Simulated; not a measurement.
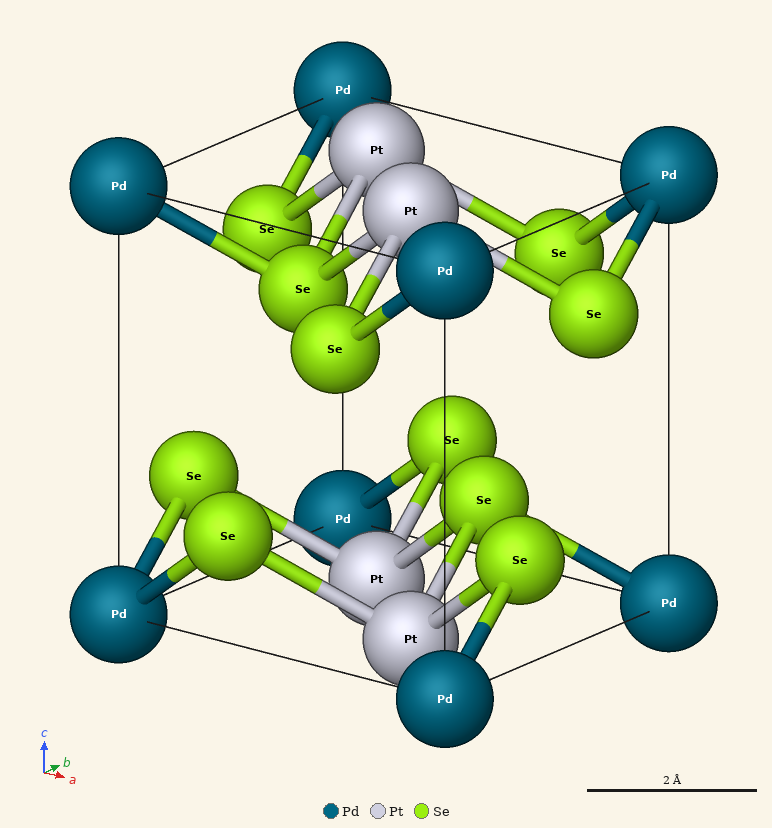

Crystal structure, ball-and-stick style, seen slightly off an axis. The parallelepiped is the conventional unit cell. Cell: a = 6.57 Å, b = 6.57 Å, c = 5.18 Å, α = 90.00°, β = 90.00°, γ = 120.00°.

The cell started as a structure type filled with these elements by a generator (whether the compound takes this form wasn't checked). Earlier steps of the study, as a rule a relaxation of our own, may have changed the cell and positions, so they can lie some per cent off the listed ones. A calculation with the program used it as input.

### Notes on the structure:

The formula is PdPt2Se6. The symmetry is that of P-31m (No. 162), on a primitive hexagonal lattice. With Z = 1, the cell contains 1 Pd, 2 Pt, 6 Se. Each Pd atom is coordinated by six Se in a distorted octahedral arrangement at about 2.6 Å. About every Pt there are six Se in a distorted octahedral arrangement at about 2.5 Å. The coordination shell of Se holds two Pt and one Pd in a trigonal pyramidal arrangement (about 2.5 Å to Pt, 2.6 Å to Pd). The bonds build PdPt2Se6 layers parallel to (001).

Theory: DFT PBE, scalar-relativistic, plane waves, PAW. Numerical settings: a basis cut at 420 eV, a 6×6×8 mesh of k-points, Gaussian smearing of 0.1 eV, no spin polarisation.

### What is the band gap, if any?

A metal: bands cross the Fermi level.

### List the Bader charges.

Pd +0.21 e; Pt +0.09 e; Se -0.07 e.

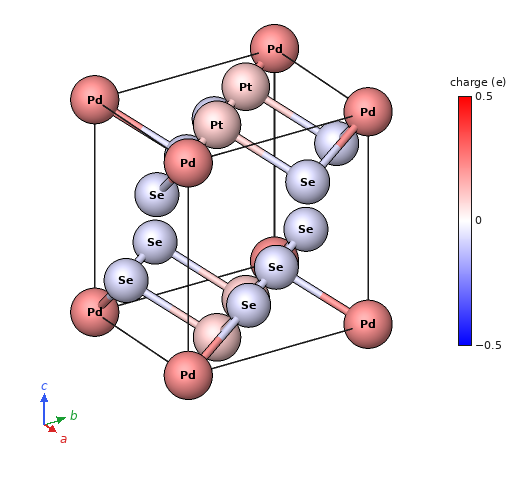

The atoms coloured by those charges. The run's cell of 9 atoms is drawn.

### Does this geometry sit at a stationary point of the energy?

Yes. All forces vanish to within 0.01 eV/Å. The pressure is 0.0 GPa, close to zero.

Cost: the PBE single point behind this (9 atoms in its input) took 66 s of wall time on 4 threads of Arm Neoverse V2, with a peak memory of 1.8 GiB. Command: `dft run input.yaml --threads 4 --pin off --max-ram 8192MiB --backend cpu --events-out ev --progress --plain --runs-dir out`. The host was shared, and the program was a development build.
